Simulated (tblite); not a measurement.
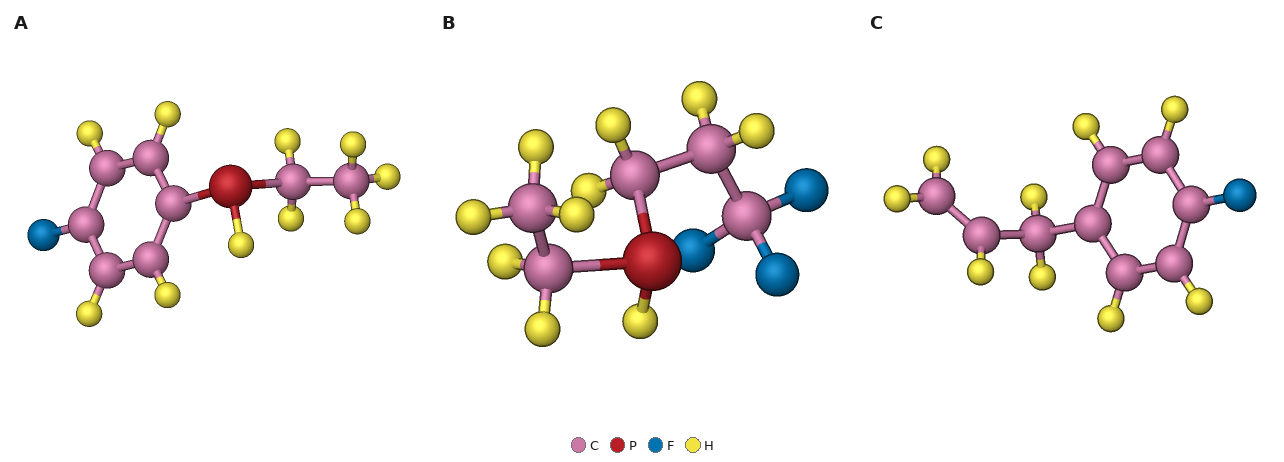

Source: calculation with tblite.

Which panel belongs to which SMILES?
(1) CCPc1ccc(F)cc1
(2) CCPCCC(F)(F)F
(3) C=CCc1ccc(F)cc1

Answer. A is (1), B is (2), C is (3).

Timing: 3 timed runs behind this (inputs of 19 to 20 atoms) took 0.59 to 1 s of wall time each, on one thread of various Arm Neoverse and Intel Xeon processors. The hosts were shared with other jobs, which can slow a run.
